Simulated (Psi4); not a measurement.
## Single-point calculation of SiH3Cl

System: SiH3Cl, multiplicity 3, SMILES [SiH3]Cl.
Method: SVWN5/aug-cc-pVDZ, UKS (Psi4 1.11).

The run did not end well. The geometry is that of the parent species in another charge or spin state. The geometry comes from this level: PBE0-D4/def2-TZVP.

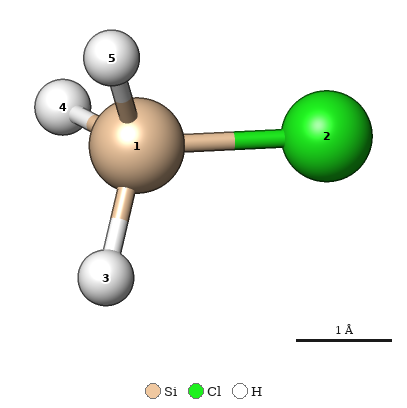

Fig. 1: The input geometry (ball-and-stick view, seen at a tilt; atoms are numbered from 1 in the order of the input).

**Input file (job.inp)**
```
memory 1600 MB

molecule molecule1 {
  0 3
  Si
  Cl 1 R2
  H 1 R3 2 A3
  H 1 R4 3 A4 2 D4
  H 1 R5 4 A5 3 D5

  R2 = 2.053528
  R3 = 1.480811
  A3 = 108.52006
  R4 = 1.480713
  A4 = 110.40053
  D4 = 118.82183
  R5 = 1.480741
  A5 = 110.40279
  D5 = -122.35535
  symmetry c1
}

set {
  basis aug-cc-pVDZ
  reference uks
  puream true
  e_convergence 1e-09
  d_convergence 1e-06
  scf_type pk
  dft_radial_points 99
  dft_spherical_points 590
  maxiter 100
  soscf true
  soscf_start_convergence 0.001
}

e_tot, wfn = energy("scf", dft_functional={"name": "SVWN5", "x_functionals": {"LDA_X": {}}, "c_functionals": {"LDA_C_VWN": {}}}, return_wfn=True)
```

Launch command:
```bash
psi4 -n 1 job.inp job.out
```

**The program's output**
```
Psi4 1.11 release

   => Loading Basis Set <=

    Name: AUG-CC-PVDZ
    Role: ORBITAL
    Keyword: BASIS

         ---------------------------------------------------------
                                   SCF
                              UKS Reference
                        1 Threads,   1525 MiB Core
         ---------------------------------------------------------

  ==> Geometry <==

    Molecular point group: c1
    Full point group: C1

    Geometry (in Angstrom), charge = 0, multiplicity = 3:

       Center              X                  Y                   Z               Mass
    ------------   -----------------  -----------------  -----------------  -----------------
         SI           0.000000030631    -0.000002902319    -1.066969529724    27.976926534650
         CL           0.000000030631    -0.000002902319     0.986558470276    34.968852682000
         H            0.000000030631     1.404120604809    -1.537329386059     1.007825032230
         H           -1.215919351394    -0.701939110170    -1.537433773733     1.007825032230
         H            1.215917407621    -0.702000224364    -1.537435895425     1.007825032230

  Running in c1 symmetry.

  Rotational constants: A =      2.82833  B =      0.22178  C =      0.22178 [cm^-1]
  Rotational constants: A =  84791.29882  B =   6648.76071  C =   6648.74146 [MHz]
  Nuclear repulsion =   86.337215321906783

  Charge       = 0
  Multiplicity = 3
  Electrons    = 34
  Nalpha       = 18
  Nbeta        = 16

  ==> Algorithm <==

  SCF Algorithm Type is PK.
  DIIS enabled.
  MOM disabled.
  Fractional occupation disabled.
  Guess Type is SAD.
  Energy threshold   = 1.00e-09
  Density threshold  = 1.00e-06
  Integral threshold = 1.00e-12

  ==> Primary Basis <==

  Basis Set: AUG-CC-PVDZ
    Blend: AUG-CC-PVDZ
    Number of shells: 37
    Number of basis functions: 81
    Number of Cartesian functions: 85
    Spherical Harmonics?: true
    Max angular momentum: 2

  ==> DFT Potential <==

   => LibXC <=

    Version 7.1.2

   => Composite Functional: SVWN5 <=

    Slater exchange
    Vosko, Wilk & Nusair (VWN5)

    Deriv               =              1
    GGA                 =          FALSE
    Meta                =          FALSE

    Exchange Hybrid     =          FALSE
    MP2 Hybrid          =          FALSE

   => Exchange Functionals <=

    1.0000         XC_LDA_X

   => Correlation Functionals <=

    1.0000     XC_LDA_C_VWN

   => LibXC Density Thresholds  <==

    XC_LDA_C_VWN:  1.00E-15
    XC_LDA_X:  1.00E-15

   => Molecular Quadrature <=

    Radial Scheme          =       TREUTLER
    Pruning Scheme         =           NONE
    Nuclear Scheme         =       TREUTLER

    Blocking Scheme        =         OCTREE
    BS radius alpha        =              1
    Pruning alpha          =              1
    Radial Points          =             99
    Spherical Points       =            590
    Total Points           =         282717
    Total Blocks           =           2121
    Max Points             =            256
    Max Functions          =             81
    Weights Tolerance      =       1.00E-15

  ==> Integral Setup <==

  Using in-core PK algorithm.
   Calculation information:
      Number of atoms:                   5
      Number of AO shells:              37
      Number of primitives:            127
      Number of atomic orbitals:        85
      Number of basis functions:        81

      Integral cutoff                 1.00e-12
      Number of threads:                 1

  Performing in-core PK
  Using 11032362 doubles for integral storage.
  We computed 247408 shell quartets total.
  Whereas there are 247456 unique shell quartets.

  ==> DiskJK: Disk-Based J/K Matrices <==

    J tasked:                  Yes
    K tasked:                   No
    wK tasked:                  No
    Memory [MiB]:              979
    Schwarz Cutoff:          1E-12

  Cached 100.0% of DFT collocation blocks in 0.161 [GiB].

  Minimum eigenvalue in the overlap matrix is 4.1179426397E-04.
  Reciprocal condition number of the overlap matrix is 5.4572629964E-05.
    Using symmetric orthogonalization.

  ==> Pre-Iterations <==

  SCF Guess: Superposition of Atomic Densities via on-the-fly atomic UHF (no occupation information).

   -------------------------
    Irrep   Nso     Nmo
   -------------------------
     A         81      81
   -------------------------
    Total      81      81
   -------------------------

  ==> Iterations <==

                        Total Energy        Delta E     RMS |[F,P]|

   @UKS iter SAD:  -748.64677346135181   -7.48647e+02   0.00000e+00
   @UKS iter   1:  -748.43449969520782    2.12274e-01   5.23968e-03 ADIIS/DIIS
   @UKS iter   2:  -747.97191158540841    4.62588e-01   9.68524e-03 ADIIS/DIIS
   @UKS iter   3:  -748.59510245731644   -6.23191e-01   1.81174e-03 ADIIS/DIIS
   @UKS iter   4:  -748.57844129441514    1.66612e-02   2.31046e-03 ADIIS/DIIS
   @UKS iter   5:  -748.61065226129028   -3.22110e-02   8.97976e-04 ADIIS/DIIS
   @UKS iter   6:  -748.60422763246481    6.42463e-03   1.32148e-03 SOKS, nmicro=5
   @UKS iter   7:  -748.61589521645317   -1.16676e-02   1.03291e-04 ADIIS/DIIS
   @UKS iter   8:  -748.59840387790655    1.74913e-02   1.58836e-03 SOKS, nmicro=5
   @UKS iter   9:  -748.61579198602135   -1.73881e-02   1.71827e-04 ADIIS/DIIS
   @UKS iter  10:  -748.60711567078329    8.67632e-03   1.14291e-03 SOKS, nmicro=5
   @UKS iter  11:  -748.61631738226015   -9.20171e-03   8.19473e-05 DIIS
   @UKS iter  12:  -748.60939492506759    6.92246e-03   9.80824e-04 SOKS, nmicro=5
   @UKS iter  13:  -748.61601871632854   -6.62379e-03   6.18369e-05 SOKS, nmicro=5
   @UKS iter  14:  -748.61603434226947   -1.56259e-05   3.98265e-05 SOKS, nmicro=5
   @UKS iter  15:  -748.61604091507400   -6.57280e-06   3.21241e-05 SOKS, nmicro=5
   @UKS iter  16:  -748.61604459895023   -3.68388e-06   2.25330e-05 SOKS, nmicro=5
   @UKS iter  17:  -748.61604644455394   -1.84560e-06   1.87765e-05 SOKS, nmicro=5
   @UKS iter  18:  -748.61604757743771   -1.13288e-06   1.39808e-05 SOKS, nmicro=5
   @UKS iter  19:  -748.61604821906428   -6.41627e-07   1.17111e-05 SOKS, nmicro=5
   @UKS iter  20:  -748.61604863386026   -4.14796e-07   9.14120e-06 SOKS, nmicro=5
   @UKS iter  21:  -748.61604888850809   -2.54648e-07   7.63439e-06 SOKS, nmicro=5
   @UKS iter  22:  -748.61604905874708   -1.70239e-07   6.17287e-06 SOKS, nmicro=5
```

**What the run reported**

| quantity | value |
| --- | --- |
| outcome | stopped at the time limit |
| hardware | 1 thread of Intel Xeon @ 2.50GHz (Skylake/Cascade Lake), 12 GiB of memory available, shared host |
| wall time | 3.4 min |
| peak memory | 0.6 GiB |

**Diagnosis**

The run was cut off by its time limit, so the output is incomplete.
